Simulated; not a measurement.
# Br on the N site in BN: how the atoms around it move

Br on the N site in BN, a crystal with space group F4̄3m: charge state −1, in a supercell of 72 atoms whose total spin moment was set to 1 μB. The atoms were relaxed with PBEsol.

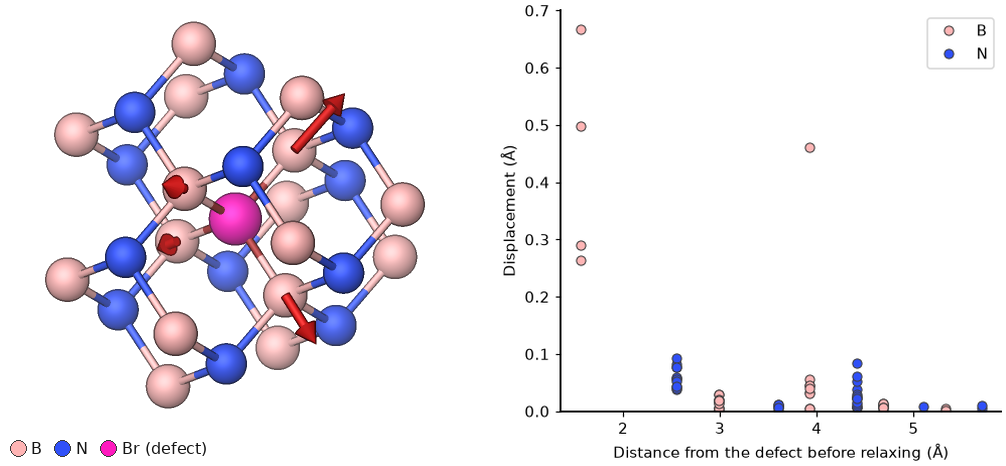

Left: the surroundings of the defect before relaxing, with arrows 2 times as long as the displacements. Right: how far each other atom moves.

The nearest neighbours of the Br atom are four B. Their distance from it grows from 1.56 to 1.99 Å on average. They don't all do so alike: afterwards they lie between 1.86 and 2.17 Å away. The largest displacement of another atom is 0.67 Å; beyond 3.8 Å, half the shortest distance between a defect and its periodic image, no atom moves by more than 0.47 Å.

The run (relaxation of atoms, PBEsol, spin-polarised, B36BrN35, 72 atoms, charge -1, k-mesh 1×1×1, cutoff 420 eV) took 2.9 min on 4 threads of Arm Neoverse V2, shared host.
